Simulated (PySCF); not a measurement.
**NMR shielding calculation, with input and output: C5H8O4**

C5H8O4, computed with GIAO PBE0/pcSseg-1 NMR shielding, non-relativistic, gas phase (PySCF 2.14.0).

The geometry comes from this level: GFN2-xTB. It belongs to a series of runs on one base structure; here: PBE0/pcSseg-1; grid level 3; guess sap. Figures and captions count atoms from 1; the log counts them from 0 in places.

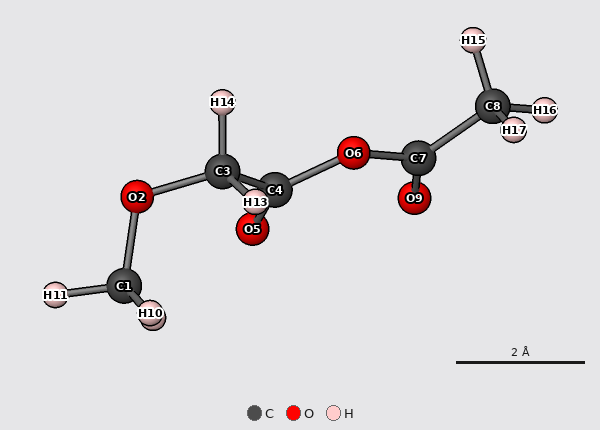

*The input geometry (ball-and-stick view, seen at a tilt; atoms are numbered from 1 in the order of the input).*

**Input file**
```
{"job": {"kind": "nmr", "xc": "PBE0", "basis": "pcSseg-1", "pop": false, "scf": {"guess": "sap"}, "grid": 3}, "charge": 0, "multiplicity": 1}
C     -3.215543    -0.189410     0.301158
O     -2.429382     0.966505     0.508293
C     -1.109108     0.712993     0.881149
C     -0.235542     0.159540    -0.238955
O     -0.590240    -0.174531    -1.321764
O      1.057545     0.111437     0.225899
C      2.119217    -0.365753    -0.522879
C      3.380006    -0.191637     0.272135
O      2.022451    -0.836345    -1.608811
H     -3.248421    -0.805150     1.208652
H     -4.215930     0.169384     0.070032
H     -2.842688    -0.788664    -0.532217
H     -1.052585     0.008495     1.728105
H     -0.686076     1.669371     1.202548
H      3.524178     0.862843     0.494492
H      4.223232    -0.572171    -0.295611
H      3.291889    -0.724876     1.215711
```

The first line tells a small driver script what to run in PySCF; the rest is the geometry in Å.

Run on 1 CPU thread, shared host.

Launched with:
```bash
OMP_NUM_THREADS=1 python <driver script> task.json out
```

**Output**
```
final grid: 205384 points
cycle   1  E = -491.2622167031  dE =  1.578e+00  |g| = 4.278e+00  |ddm| = 6.969e+00
cycle   2  E = -464.9394686588  dE =  2.632e+01  |g| = 9.549e+00  |ddm| = 1.093e+01
cycle   3  E = -494.8777794831  dE = -2.994e+01  |g| = 1.837e+00  |ddm| = 8.922e+00
cycle   4  E = -495.3757518551  dE = -4.980e-01  |g| = 1.161e+00  |ddm| = 2.138e+00
cycle   5  E = -495.6225248920  dE = -2.468e-01  |g| = 3.228e-01  |ddm| = 8.513e-01
cycle   6  E = -495.6394204235  dE = -1.690e-02  |g| = 1.284e-01  |ddm| = 2.936e-01
cycle   7  E = -495.6419527721  dE = -2.532e-03  |g| = 4.693e-02  |ddm| = 9.121e-02
cycle   8  E = -495.6423393754  dE = -3.866e-04  |g| = 1.316e-02  |ddm| = 3.606e-02
cycle   9  E = -495.6423661961  dE = -2.682e-05  |g| = 5.467e-03  |ddm| = 1.012e-02
cycle  10  E = -495.6423715246  dE = -5.329e-06  |g| = 1.105e-03  |ddm| = 3.561e-03
cycle  11  E = -495.6423717913  dE = -2.666e-07  |g| = 2.665e-04  |ddm| = 9.628e-04
cycle  12  E = -495.6423718045  dE = -1.322e-08  |g| = 7.784e-05  |ddm| = 2.387e-04
cycle  13  E = -495.6423718057  dE = -1.224e-09  |g| = 2.428e-05  |ddm| = 7.834e-05
cycle  14  E = -495.6423718058  dE = -9.868e-11  |g| = 1.029e-05  |ddm| = 2.115e-05
converged SCF energy = -495.6423718058

GIAO shielding tensors (ppm)
atom      isotropic    diamagn.    paramagn.     s11        s22        s33       span
  0 C      126.660     245.504    -118.844     92.093    104.465    183.422     91.329
  1 O      322.095     391.341     -69.246    293.527    321.140    351.617     58.090
  2 C      114.647     249.583    -134.937     88.169     94.255    161.516     73.347
  3 C       15.511     254.888    -239.377   -104.155     59.291     91.396    195.551
  4 O     -144.781     403.504    -548.285   -491.945   -257.421    315.023    806.969
  5 O       35.487     410.702    -375.215   -204.514    146.638    164.335    368.848
  6 C       17.389     247.038    -229.649   -103.062     61.718     93.512    196.574
  7 C      162.717     248.769     -86.052    139.344    155.315    193.494     54.150
  8 O     -166.885     401.534    -568.419   -518.212   -258.860    276.417    794.629
  9 H       28.712      28.853      -0.141     25.313     26.465     34.358      9.044
 10 H       27.850      27.374       0.477     24.108     25.283     34.160     10.052
 11 H       27.303      30.582      -3.279     22.410     27.334     32.165      9.755
 12 H       28.047      31.997      -3.950     23.978     28.285     31.878      7.899
 13 H       27.334      30.454      -3.120     22.601     27.236     32.166      9.564
 14 H       29.527      28.381       1.146     26.007     28.714     33.859      7.852
 15 H       29.860      25.728       4.132     25.954     28.096     35.529      9.575
 16 H       29.540      28.813       0.727     25.970     28.811     33.839      7.869
```

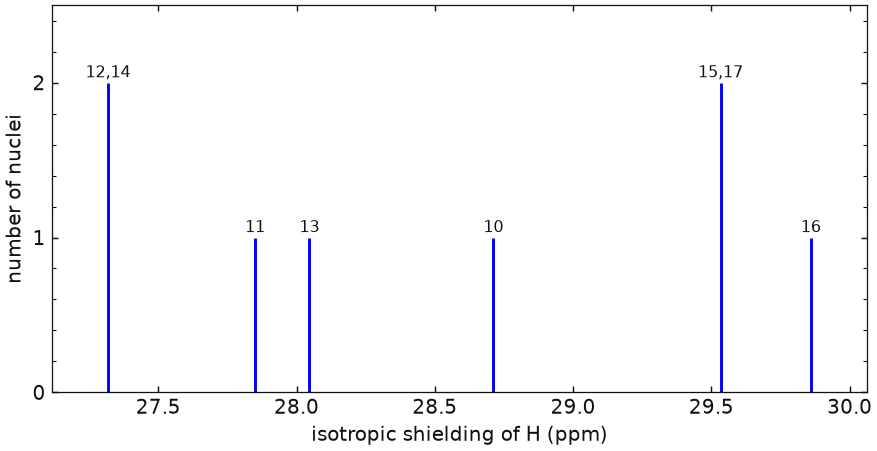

*Isotropic shieldings of the hydrogen nuclei in this fixed geometry, labelled by atom number; shielding grows to the right, so chemical shift grows to the left.*

The least shielded is H12 (27.3 ppm), the most shielded H16 (29.9 ppm).

**Summary**

| quantity | value |
| --- | --- |
| outcome | converged |
| total energy | −495.642372 hartree |
| HOMO | −7.47 eV |
| LUMO | −0.89 eV |
| dipole moment | 4.09 D |
| isotropic shielding, C | 15.5 to 162.7 ppm |
| isotropic shielding, O | −166.9 to 322.1 ppm |
| isotropic shielding, H | 27.3 to 29.9 ppm |
| wall time | 50 s |
| peak memory | 0.79 GiB |

**Remarks**

Settings chosen away from the usual ones: PBE0/pcSseg-1; grid level 3; guess sap.

Hardware used: one thread of Arm Neoverse V1. The machine was shared with other jobs.
